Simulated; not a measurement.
# W2NOS MXene monolayer: dipole of the cell against applied field, fitted and tested on a withheld row

System: W2NOS MXene monolayer, 1 S, 2 W, 1 N and 1 O in the cell. Cell as run: a = 2.924, b = 2.924, c = 23.752 Å, angles 90.0, 90.0, 120.0°, 5 atoms. From the study “W2NOS MXene monolayer in a perpendicular field”.

Method: plane-wave DFT, PBE-D3(BJ), built-in PAW (set soft_1); response to a field along the normal, atoms held; PAW set soft_1. The program's warnings: xc potential rough in thin density. There is no gap over 0.03 eV, with or without the field. The main runs have no spin polarisation; a magnetic state could lie lower and would change these results. The field series itself is without spin-orbit coupling.

Computed values, one withheld:

```
applied field (V/Å)  dipole of the cell (e·Å)
              -0.05                         ?
                  0                   -0.0499
               0.05                   -0.0349
                0.1                   -0.0199
                0.2                    0.0102
                0.3                    0.0402
```

Q: Choose a law, fit it, and give the withheld dipole of the cell (applied field = -0.05 V/Å).

**Law.** In a weak field the induced dipole is proportional to the field, so the points should lie on a straight line whose intercept is the permanent dipole. In symbols, p = c0 + c1 F, with dipole of the cell in e·Å.

**Fit.** Least squares on 5 rows: the means are 0.13 for F and -0.01086 for the value; the sums about the means are Sxx = 0.058 and Sxy = 0.017424. So c1 = Sxy/Sxx = 0.300414 and c0 = -0.01086 − c1 × 0.13 = -0.049914.

```
applied field (V/Å)  computed       fit  computed − fit
                  0   -0.0499  -0.04991         0.00001
               0.05   -0.0349  -0.03489        -0.00001
                0.1   -0.0199  -0.01987        -0.00003
                0.2    0.0102   0.01017         0.00003
                0.3    0.0402   0.04021        -0.00001
```

The slope, 0.3 e Å²/V, is the response of the cell; times 14.40 eV Å it is a polarisability volume α of 4.33 Å³. Over the cell's area of 7.405 Å², 4πα/A = 7.34 Å, which in a slab model is d (1 − 1/ε).

**Prediction.** At applied field = -0.05 V/Å the law predicts -0.06493 e·Å. The computed value is -0.0649 e·Å, within one unit of its last digit of the prediction. The row lies beyond the fitted rows, so this is an extrapolation. The miss is of the size of the rounding of the printed values.

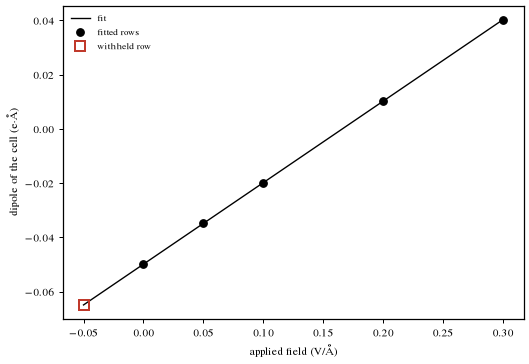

The rows, the fitted law and the withheld row.

Measured cost of this study's runs, whether or not they are used above (PBE-D3(BJ), W2SNO, 5 atoms, k-mesh 18×18×1, cutoff 420 eV), all on 4 threads of Arm Neoverse V2, shared host:

| run | runs | wall time |
| --- | --- | --- |
| SCF, bands and DOS | 2 | 17 to 18 s each |
| SCF and bands | 4 | 9.5 to 9.7 s each |

[Logs are printed without paths, hosts, clocks, repeated set-up lines and the standing remarks that a program may print on its own settings, such as how far it seeks lower states.]

[Hosts, paths, dates, database ids (printed as entryN), source tags and the programs' standing remarks are cut or masked in the printed files.]

[Maps of the electrostatic potential energy from the program leave out the sawtooth potential of an applied field or a dipole correction, so their vacuum need not be flat; planar profiles and work functions include it.]
